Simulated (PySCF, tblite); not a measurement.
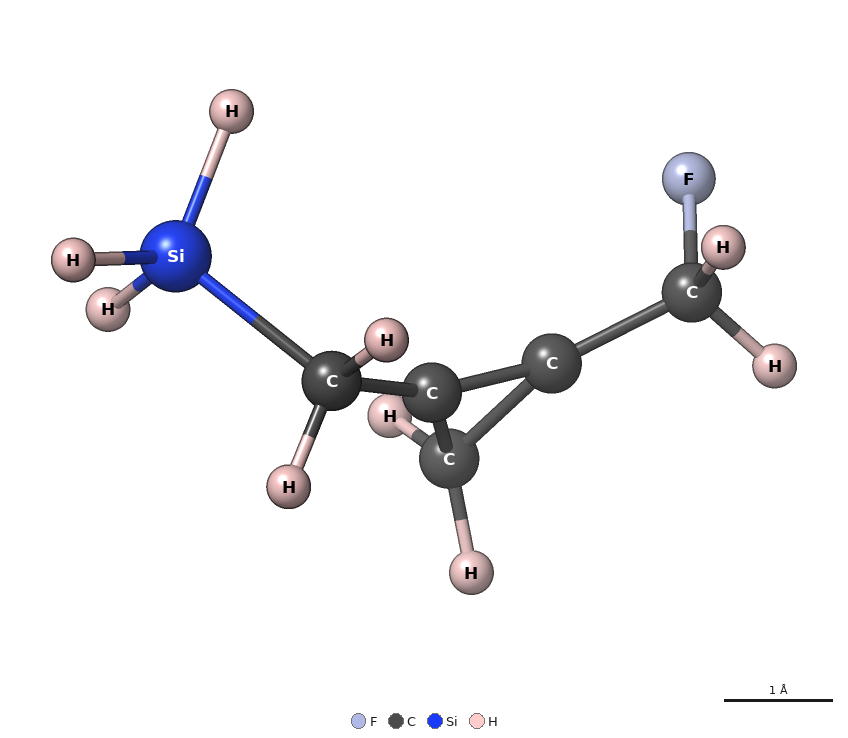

The picture shows a molecular structure as a ball-and-stick model. Every bond is drawn as one stick, whatever its order.

The geometry was computed by an optimisation with GFN2-xTB. A GFN2-xTB frequency run at this geometry shows a minimum.

Question: Count the atoms of each element.

Answer: C5H9FSi, 16 atoms: 5 carbon, 9 hydrogen, 1 fluorine and 1 silicon.

Question: Name some functional groups or characteristic bonds that it holds.

Answer: Among them: alkene, C–F bond, Si–H bond.

Question: Write the SMILES.

Answer: FCC1=C(C[SiH3])C1

More results for the same structure follow; atom numbers are the same in all pictures, views and colours differ.

## Geometry

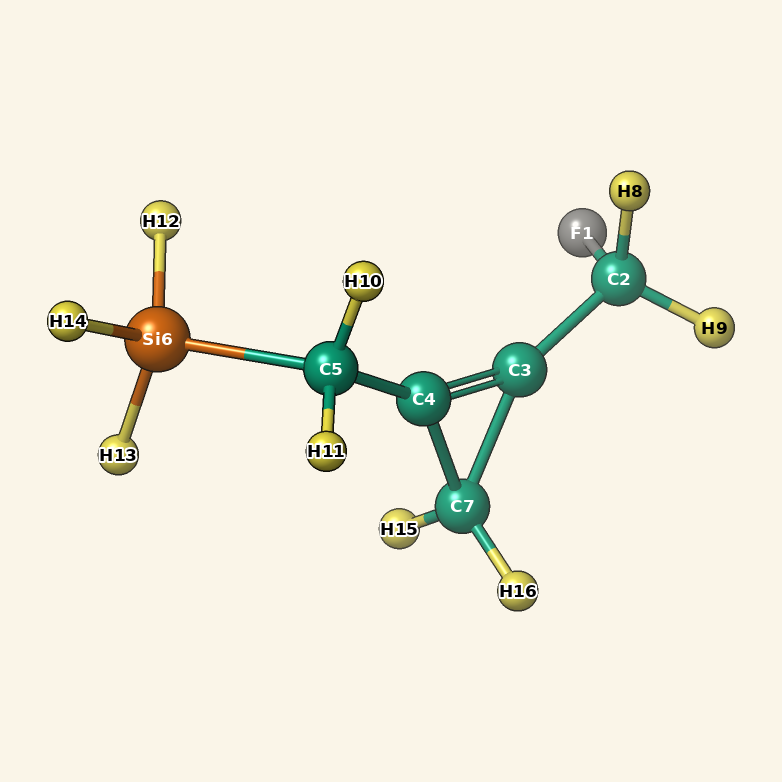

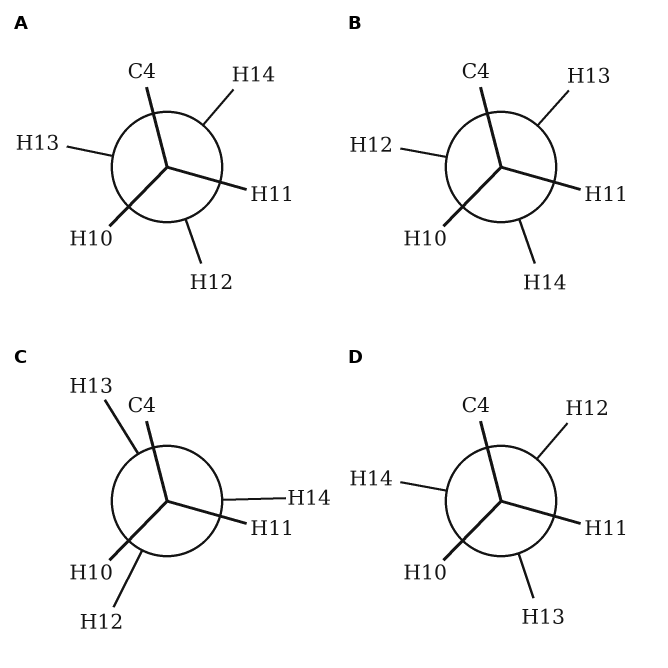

Depth is shown by fading: the farther an atom, the more it takes the colour of the background. Bonds that would overlap in a projection are set slightly apart. A GFN2-xTB frequency run at this geometry shows a minimum.

Question: Which Newman projection shows the view along C5–Si6, with C5 in front?

Answer: B. The torsion angle C4–C5–Si6–H12 is −65°, synclinal (gauche).

## Excitation

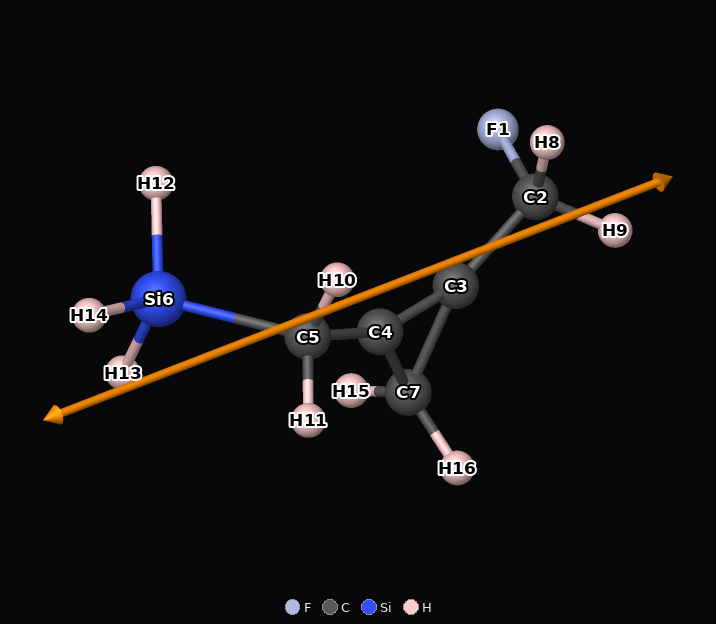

The double arrow shows the direction of the transition dipole to excited singlet state 1 (its length means nothing). A GFN2-xTB frequency run at this geometry shows a minimum. Properties computed with TDDFT PBE0/def2-SVPD, vertical, gas phase, core orbitals frozen in the response (PySCF 2.14.0).

Question: How is the transition polarised?

Answer: Close to the long direction F1···Si6.

Question: Where does the transition lie, and how strong is it?

Answer: 5.79 eV (214 nm), oscillator strength 0.29, mainly HOMO → LUMO (weight 0.96); transition dipole 3.66 D.

## Ring current

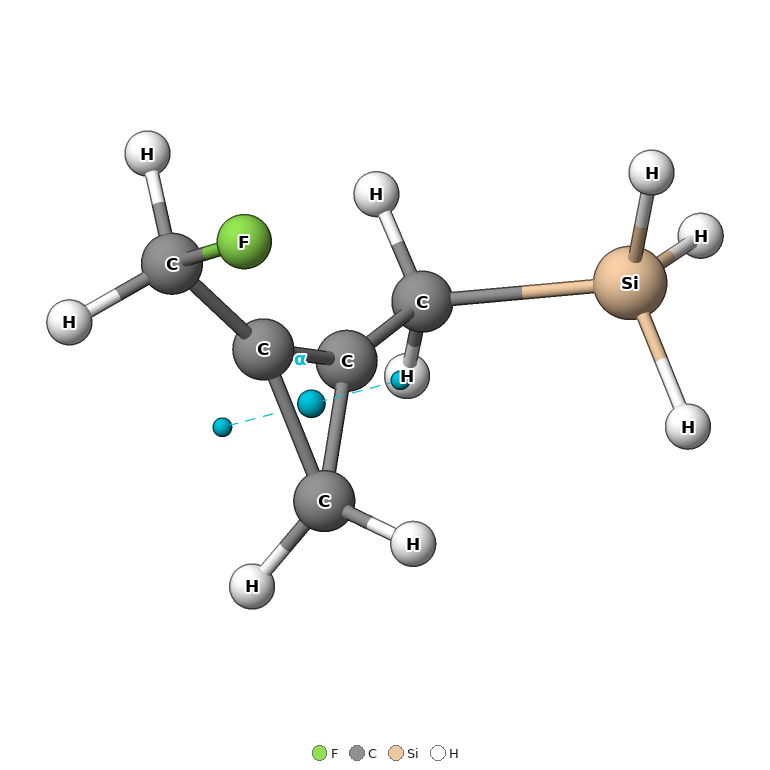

The small points mark where nucleus-independent chemical shifts (NICS) were computed: at the centre of each lettered ring and 1 Å above and below it. A GFN2-xTB frequency run at this geometry shows a minimum. Level of theory: GIAO PBE0/pcSseg-1 NMR shielding, non-relativistic, gas phase (PySCF 2.14.0).

Give NICS(0), NICS(1) and the out-of-plane component NICS(1)zz for each ring (means of the two sides).

```tsv
ring	members	NICS(0)	NICS(1)	NICS(1)zz
α	C3	−30.7	−7.5	−15.2
```

Values in ppm.

## NMR shielding

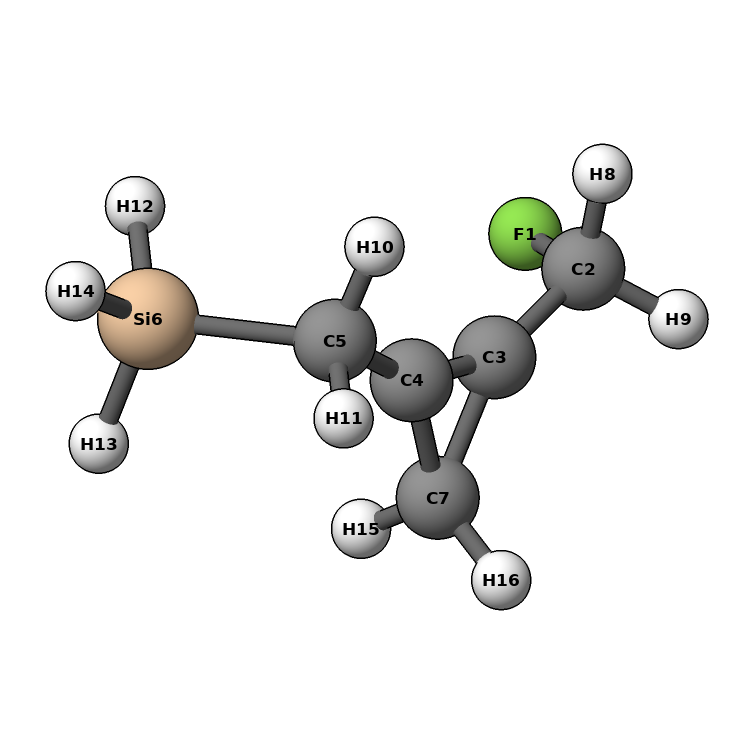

A GFN2-xTB frequency run at this geometry shows a minimum. Method: GIAO PBE0/pcSseg-1 NMR shielding, non-relativistic, gas phase (PySCF 2.14.0). Principal shieldings σ11 ≤ σ22 ≤ σ33, span Ω = σ33 − σ11, skew κ = 3(σiso − σ22)/Ω.

Give the shielding tensors of the Si atoms.

```json
{"atom": "Si6", "σ11": "394.3", "σ22": "423.2", "σ33": "458.9", "σiso": "425.5", "Ω": "64.7", "κ": "0.10"}
```

Shieldings and span in ppm.

The geometry is semi-empirical. Around Si such bond lengths and angles can be off by a tenth of an ångström or more and by several degrees, and values that hang on the shape move with them.

Wall-clock times with 16 atoms in the input: PBE0/pcSseg-1 NMR shielding in PySCF, 57 s; TDDFT PBE0/def2-SVPD in PySCF, 74 s. They ran on one thread of Arm Neoverse N1. Each time covers all that its run computed. The hosts were shared with other jobs, which can slow a run.
